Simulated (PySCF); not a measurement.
NMR shielding calculation of C4H6N2OS

The run: NMR shielding calculation of C4H6N2OS. Method and program: GIAO PBE0/pcseg-1 NMR shielding, non-relativistic, gas phase (PySCF 2.14.0).

The geometry comes from this level: GFN2-xTB. It belongs to a series of runs on one base structure; here: PBE0/pcseg-1; aux def2-qzvpp-jkfit. Figures and captions count atoms from 1; the log counts them from 0 in places.

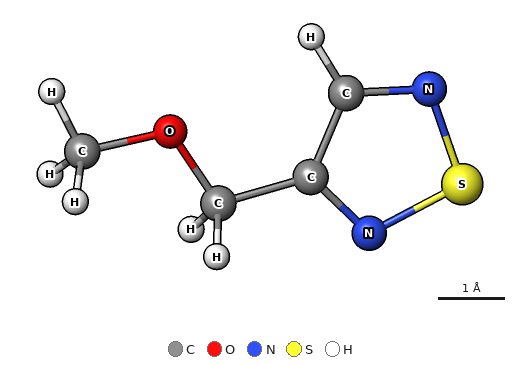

Figure 1. The input geometry (ball-and-stick view, seen at a tilt). Bond lengths as drawn: C–C 1.41 to 1.49 Å, C–H 1.07 to 1.10 Å, C–N 1.31 to 1.32 Å, C–O 1.40 to 1.41 Å and N–S 1.62 Å.

Input
```
{"job": {"kind": "nmr", "xc": "PBE0", "basis": "pcseg-1", "pop": true, "scf": {"aux": "def2-qzvpp-jkfit"}}, "charge": 0, "multiplicity": 1}
C     -2.413462     0.082377     0.041707
O     -1.060556     0.376718    -0.193848
C     -0.189307    -0.574932     0.362670
C      1.222016    -0.194194     0.067615
C      1.650952     0.941853    -0.656280
N      2.955554     1.021269    -0.756970
S      3.620627    -0.245492     0.005133
N      2.231547    -0.930473     0.485842
H     -2.636317     0.058123     1.115738
H     -2.987495     0.877093    -0.429850
H     -2.694953    -0.882735    -0.397810
H     -0.389203    -1.577693    -0.050946
H     -0.326495    -0.639283     1.455198
H      1.016415     1.686895    -1.095256
```

The first line tells a small driver script what to run in PySCF; the rest is the geometry in Å.

Run as:
```bash
OMP_NUM_THREADS=1 python <driver script> task.json out
```

Output
```
final grid: 122008 points
cycle   1  E = -738.2493160276  dE =  1.501e+00  |g| = 5.007e-01  |ddm| = 4.213e+00
cycle   2  E = -738.2019764392  dE =  4.734e-02  |g| = 7.079e-01  |ddm| = 1.256e+00
cycle   3  E = -738.3004442626  dE = -9.847e-02  |g| = 6.702e-02  |ddm| = 7.764e-01
cycle   4  E = -738.3010141512  dE = -5.699e-04  |g| = 4.071e-02  |ddm| = 1.068e-01
cycle   5  E = -738.3013457966  dE = -3.316e-04  |g| = 1.550e-02  |ddm| = 5.110e-02
cycle   6  E = -738.3013965527  dE = -5.076e-05  |g| = 5.028e-03  |ddm| = 1.855e-02
cycle   7  E = -738.3014015954  dE = -5.043e-06  |g| = 1.787e-03  |ddm| = 5.681e-03
cycle   8  E = -738.3014023574  dE = -7.620e-07  |g| = 3.352e-04  |ddm| = 2.153e-03
cycle   9  E = -738.3014023876  dE = -3.024e-08  |g| = 1.375e-04  |ddm| = 5.794e-04
cycle  10  E = -738.3014023923  dE = -4.623e-09  |g| = 3.992e-05  |ddm| = 1.760e-04
cycle  11  E = -738.3014023926  dE = -3.802e-10  |g| = 1.374e-05  |ddm| = 5.763e-05
converged SCF energy = -738.3014023926

GIAO shielding tensors (ppm)
atom      isotropic    diamagn.    paramagn.     s11        s22        s33       span
  0 C      134.816     242.038    -107.222    104.643    107.512    192.293     87.650
  1 O      323.976     399.953     -75.977    298.864    325.592    347.473     48.609
  2 C      119.509     243.270    -123.761     91.754    100.153    166.620     74.866
  3 C       27.502     255.029    -227.527    -33.698      7.266    108.938    142.636
  4 C       46.826     252.731    -205.906    -27.555     32.184    135.848    163.403
  5 N     -114.856     327.166    -442.023   -387.275   -179.181    221.886    609.161
  6 S      -32.795    1059.551   -1092.346   -207.096     30.902     77.809    284.904
  7 N      -95.907     322.311    -418.218   -356.150   -153.301    221.729    577.879
  8 H       28.175      28.197      -0.021     24.857     25.473     34.197      9.340
  9 H       27.626      28.136      -0.511     23.377     25.569     33.930     10.553
 10 H       28.176      28.195      -0.019     24.857     25.477     34.194      9.337
 11 H       26.823      29.937      -3.114     22.216     27.136     31.118      8.902
 12 H       26.820      29.943      -3.122     22.203     27.138     31.119      8.916
 13 H       23.275      31.735      -8.460     19.199     22.718     27.907      8.707
```

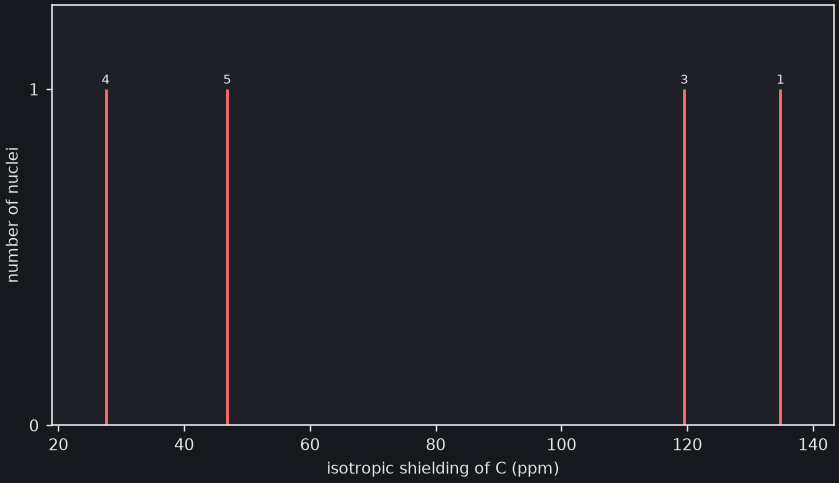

Figure 2. Isotropic shieldings of the carbon nuclei in this fixed geometry, labelled by atom number; shielding grows to the right, so chemical shift grows to the left. The least shielded is C4 (27.5 ppm), the most shielded C1 (134.8 ppm).

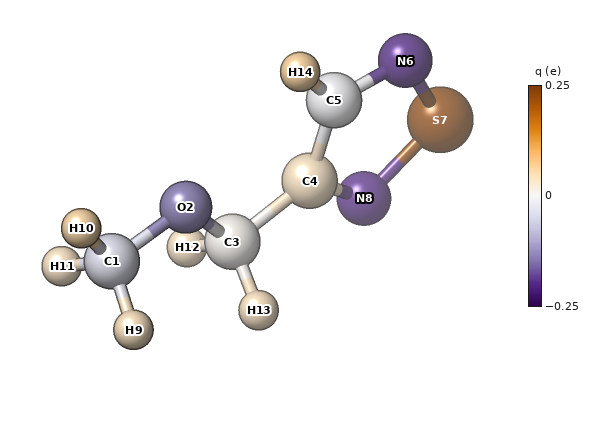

Figure 3. Hirshfeld charges, as the colour of each atom (ball-and-stick view, seen at a tilt; atoms are numbered from 1 in the order of the input). By element: C −0.04 to +0.04, O −0.14, N −0.20 to −0.19, S +0.24 and H +0.04 to +0.06 e.

Results in brief

- outcome: converged
- total energy: −738.301402 hartree
- HOMO: −7.68 eV
- LUMO: −1.43 eV
- dipole moment: 2.79 D
- isotropic shielding, C: 27.5 to 134.8 ppm
- isotropic shielding, O: 324.0 ppm
- isotropic shielding, N: −114.9 to −95.9 ppm
- isotropic shielding, S: −32.8 ppm
- isotropic shielding, H: 23.3 to 28.2 ppm
- hardware: 1 CPU thread, shared host
- wall time: 44 s
- peak memory: 0.86 GiB

Settings chosen away from the usual ones: PBE0/pcseg-1; aux def2-qzvpp-jkfit.

Hardware: one thread of Intel Xeon at 2.5 GHz. The machine was shared with other jobs.
